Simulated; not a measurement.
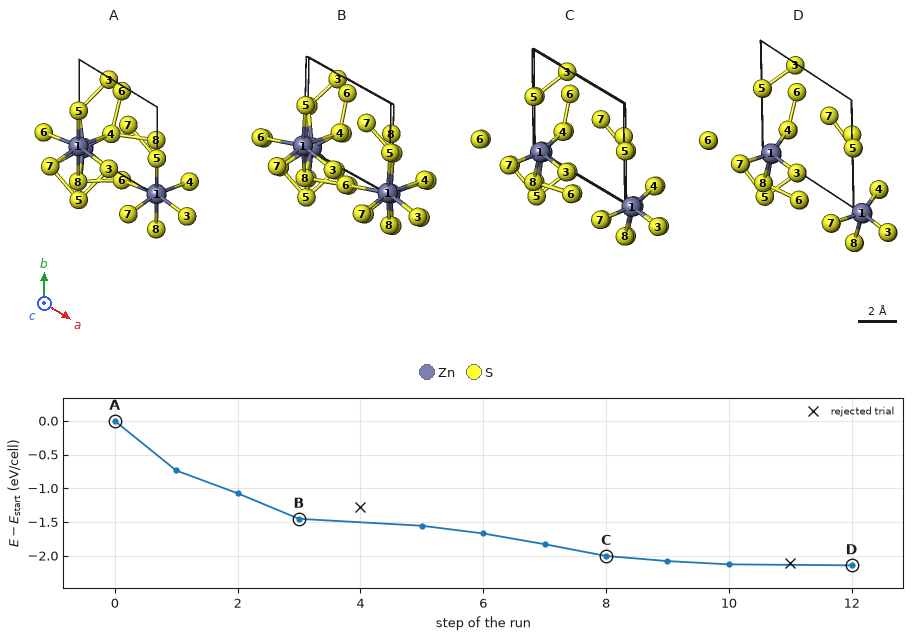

Frames of a relaxation of crystalline ZnS3 (a generated structure, set up in P1) (coarse preliminary run), marked on the history of the run. Style: ball-and-stick. Shown: the cell of the calculation, along the c axis.

Computed with DFT PBE, scalar-relativistic, plane waves, PAW. (plane-wave cutoff 420 eV; k-point mesh 6 × 6 × 4; occupations gaussian; smearing width 0.2 eV; no spin polarisation; cell and atoms relaxed; force threshold 0.025 eV/Å; at most 60 steps)

### Describe the path.

The run was cut off at its time limit before the relaxation converged, so the last structure is only a point on the way. Over 10 accepted moves (12 points after the start) the energy falls by 2.142 eV per cell of the calculation. Largest force component: 1.6 eV/Å at the start, 0.069 eV/Å at the end. Pressure: 4.16 GPa at the start and 0.05 GPa at the end. The line search rejected the trial steps at points 4, 11 of the run. An S atom moves most relative to the cell: 0.97 Å roughly along [−2 −3 0]. Largest moves by element: S 0.97 Å, Zn 0.65 Å. The drawn cell changes as follows: a 4.846 → 5.746 Å (+18.6 %), b 4.713 → 5.704 Å (+21.0 %), c 7.020 → 6.995 Å (−0.4 %), α 90.5° → 90.1°, β 89.5° → 90.1°, γ 121.4° → 124.4°; the volume changes by +38.3 %. Some distances before and after: S–S 2.792 → 4.445 Å, S–Zn 2.548 → 3.877 Å, S–S 2.512 → 3.757 Å, S–Zn 2.631 → 3.870 Å. Among the angles between lasting bonds that change: S–S–S 74.6° → 101.9°, S–Zn–S 176.6° → 155.5°, S–Zn–S 102.1° → 122.7°. The space group stays P1 (No. 1). From step 0 to 3: an S atom moves most (0.43 Å), volume +11.3 %, energy −1.452 eV per cell of the calculation. From step 3 to 8: a Zn atom moves most (0.54 Å), volume +16.4 %, energy −0.551 eV per cell of the calculation. From step 8 to 12: an S atom moves most (0.18 Å), volume +6.7 %, energy −0.139 eV per cell of the calculation.

```csv
step,"E − E(0), meV/atom","largest force component, eV/Å","pressure, GPa","volume, Å³/atom",note
0,0.00,1.5876,4.16,17.108,
1,-91.92,0.9332,1.03,17.598,
2,-134.15,0.9761,-0.03,18.140,
3,-181.51,0.5222,1.12,19.045,
4,-159.49,3.7411,3.69,20.284,rejected
5,-194.34,0.4428,0.16,19.590,
6,-208.64,0.3530,0.33,20.211,
7,-228.53,0.6364,1.14,21.021,
8,-250.33,0.3697,0.88,22.170,
9,-259.83,0.5768,0.59,23.483,
10,-265.89,0.1414,-0.30,24.222,
11,-262.65,0.4926,-0.28,22.939,rejected
12,-267.72,0.0687,0.05,23.655,
```

Run time: the PBE cell relaxation behind this (8 atoms in its input) was stopped at its time limit after 9.7 min of wall time on one thread of Intel Xeon at 2.7 GHz, with a peak memory of 0.59 GiB. Launch command: `dft run input.yaml --threads 1 --pin off --max-ram 2560MiB --backend cpu --events-out ev --progress --plain --runs-dir out`. The host was shared, so the time is rough. The program was a development build.
